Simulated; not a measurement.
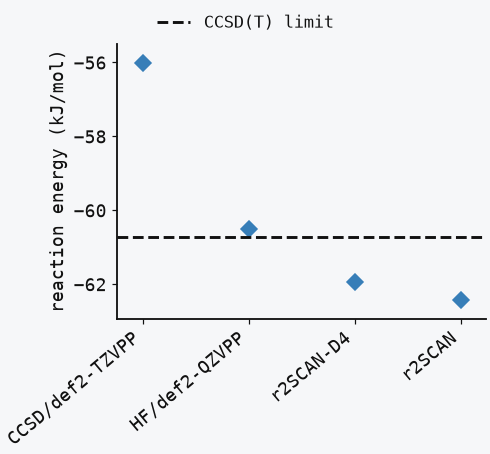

Electronic reaction energy of PH₃Se (P[SeH]) + CH₈SeSi₂ ([SiH3]C[SiH2][SeH]) → SiPH₅Se₂ (P[Se][SiH2][SeH]) + CH₆Si (C[SiH3]) (SMILES in brackets) at several levels (functionals in def2-TZVPP unless a basis is named), isolated molecules at PBE0-D4 triple-zeta geometries, minima by their frequencies, no zero-point or thermal terms. The line is frozen-core CCSD(T) at the basis limit (MP2 extrapolated from triple and quadruple zeta, plus CCSD(T) less MP2 in a smaller set). No dispersion term is added to r2SCAN. The distance of CCSD/def2-TZVPP to the limit includes basis error.

Q: What do zero-point energy and temperature add?

A: Zero-point change 6.3 kJ/mol; at 298.15 K and 1 bar the CCSD(T) limit plus thermal terms gives an enthalpy of reaction of −53.3 and a free energy of −52.7 kJ/mol (harmonic PBE0-D4 modes, ideal gas).

Q: Give the values.

A:
```tsv
level	kJ/mol	less CCSD(T) limit
CCSD/def2-TZVPP	−56.0	4.7
HF/def2-QZVPP	−60.5	0.2
r2SCAN-D4	−62.0	−1.2
r2SCAN	−62.4	−1.7
CCSD(T) limit	−60.7	0.0
```

Note: no scalar relativity up to krypton; outer-core shells are correlated without core-valence functions, which makes the correlated values less sure; one conformer of each flexible molecule.
